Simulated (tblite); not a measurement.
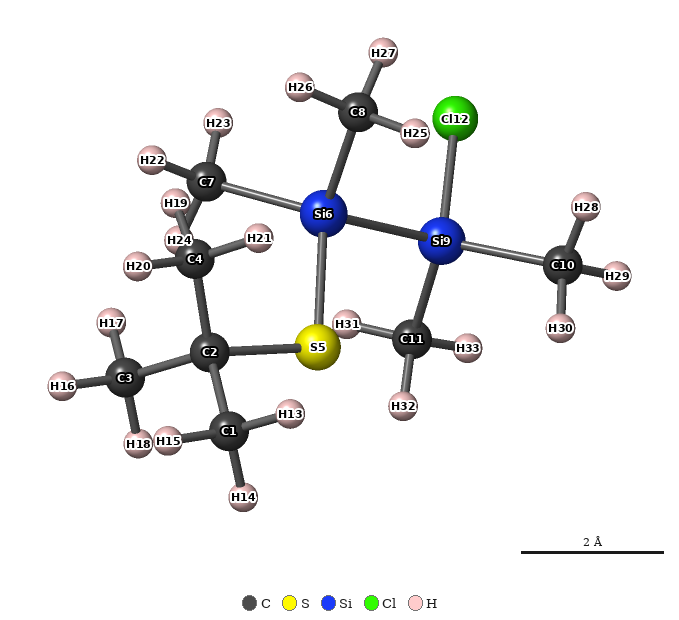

**Figure 1.** The structure as given in the input (ball-and-stick view, seen at a tilt; atoms are numbered from 1 in the order of the input).

## Frequency calculation, with input and output: C$_{8}$H$_{21}$ClSSi$_{2}$

The run: frequency calculation of C$_{8}$H$_{21}$ClSSi$_{2}$. Method and program: GFN2-xTB harmonic vibrations, gas phase (tblite 0.8.0).

## Input file
```
{"job": {"kind": "ir", "xc": "GFN2-xTB", "basis": "xTB"}, "charge": 0, "multiplicity": 1}
C      3.011019     1.642038    -1.176658
C      2.308941     0.542520    -0.386115
C      2.769358    -0.827126    -0.863730
C      2.557574     0.725703     1.102459
S      0.498006     0.739733    -0.779724
Si    -0.726124    -0.309939     0.683711
C     -0.122183    -2.093349     1.028602
C     -0.757624     0.643755     2.344446
Si    -2.838271    -0.328432    -0.310444
C     -3.561246     1.415279    -0.578702
C     -2.909549    -1.295297    -1.953551
Cl    -4.109929    -1.293770     0.989554
H      2.668656     2.620604    -0.849725
H      2.793149     1.541912    -2.236892
H      4.088009     1.578285    -1.031057
H      3.842993    -0.929852    -0.711423
H      2.264996    -1.620659    -0.320067
H      2.555534    -0.945050    -1.923397
H      2.128001    -0.093192     1.673505
H      3.629938     0.750133     1.292897
H      2.125048     1.661332     1.449100
H      0.802050    -2.130060     1.599785
H     -0.878228    -2.620536     1.603244
H      0.031628    -2.649269     0.107502
H     -0.875171     1.711432     2.178460
H      0.139525     0.501203     2.940743
H     -1.601730     0.310748     2.941702
H     -3.643781     1.958031     0.358850
H     -4.553503     1.376366    -1.020891
H     -2.924370     1.995248    -1.239193
H     -2.598497    -2.327670    -1.818932
H     -2.250710    -0.845461    -2.689833
H     -3.914307    -1.309176    -2.368477
```

The first line tells a small driver script what to run in tblite; the rest is the geometry in Å.

Launched with:
```bash
OMP_NUM_THREADS=2 python <driver script> task.json out
```

## What the program printed
```
mode    cm-1     km/mol
  1      13.0      1.31
  2      35.5      0.64
  3      43.2      1.26
  4      62.0      1.19
  5      83.9      1.95
  6      99.7      0.59
  7     107.8      0.58
  8     109.8      0.16
  9     119.2      0.18
 10     129.2      0.62
 11     139.6      2.67
 12     153.8      3.57
 13     155.3      0.94
 14     161.1      2.53
 15     167.8      4.04
 16     180.5      0.80
 17     187.2      0.36
 18     194.6      0.09
 19     207.5     45.23
 20     236.4      3.96
 21     260.0      1.34
 22     270.4      9.62
 23     288.5      3.14
 24     358.1      2.32
 25     368.4      7.05
 26     394.4      1.11
 27     407.0     27.76
 28     448.9     82.93
 29     485.8      2.22
 30     589.9      3.24
 31     680.0     53.74
 32     693.6      6.90
 33     723.0     11.12
 34     741.0     32.81
 35     785.4      1.94
 36     791.0      1.34
 37     797.8     36.16
 38     811.9     85.68
 39     820.1    295.87
 40     829.0     71.68
 41     839.4    299.11
 42     845.4     29.26
 43     851.6      5.62
 44     960.1      0.40
 45     962.4      0.31
 46     966.1      0.01
 47    1032.2      0.27
 48    1033.0      0.54
 49    1172.9     90.04
 50    1236.4      9.62
 51    1243.0     14.23
 52    1364.6      6.43
 53    1367.3     31.94
 54    1368.5     12.74
 55    1370.2     13.02
 56    1400.4      9.68
 57    1400.9     10.01
 58    1421.3      6.99
 59    1472.0      0.74
 60    1473.2      0.72
 61    1474.6      0.32
 62    1476.2      2.22
 63    1477.3      0.23
 64    1479.1      0.18
 65    1481.6      0.08
 66    1483.0      1.57
 67    1485.3      0.73
 68    1490.9      3.55
 69    1491.5      2.17
 70    1493.7      3.72
 71    1497.0      2.66
 72    1509.4      4.00
 73    3007.1      3.49
 74    3009.5     16.51
 75    3017.0    135.62
 76    3020.5      8.32
 77    3025.7      4.38
 78    3029.0     25.64
 79    3030.1     38.77
 80    3031.0     20.29
 81    3032.8      7.15
 82    3035.4     13.71
 83    3035.5     13.07
 84    3037.2      1.42
 85    3038.6     10.77
 86    3039.0     11.82
 87    3040.8     45.58
 88    3042.9     39.79
 89    3043.3      8.37
 90    3046.3     18.36
 91    3048.3      2.63
 92    3051.6     38.80
 93    3058.3     21.27
```

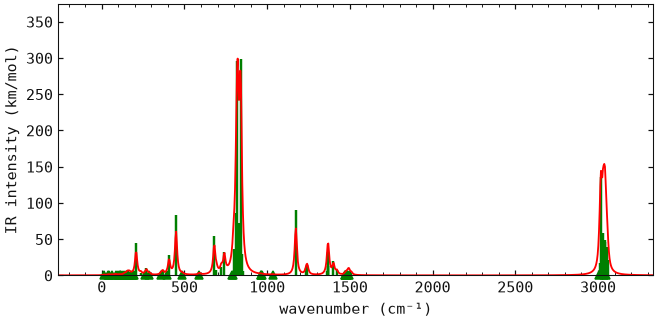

**Figure 2.** Harmonic infrared spectrum, unscaled: sticks (degenerate modes added up, dark ones marked on the axis) with a Lorentzian envelope of 16 cm⁻¹ full width, scaled to the tallest stick. 93 modes from 13 to 3058 cm⁻¹, none imaginary. The strongest line is at 839 cm⁻¹ (299 km/mol).

## Key numbers

```json
{"quantity": "outcome", "value": "converged"}
{"quantity": "total energy", "value": "−1065.2061 eV"}
{"quantity": "zero-point energy", "value": "170.7940 kcal/mol"}
{"quantity": "hardware", "value": "2 CPU threads, shared host"}
{"quantity": "wall time", "value": "11 s (CPU time 22 s)"}
{"quantity": "peak memory", "value": "0.18 GiB"}
```

Hardware: 2 threads of AMD EPYC. The machine was shared with other jobs.
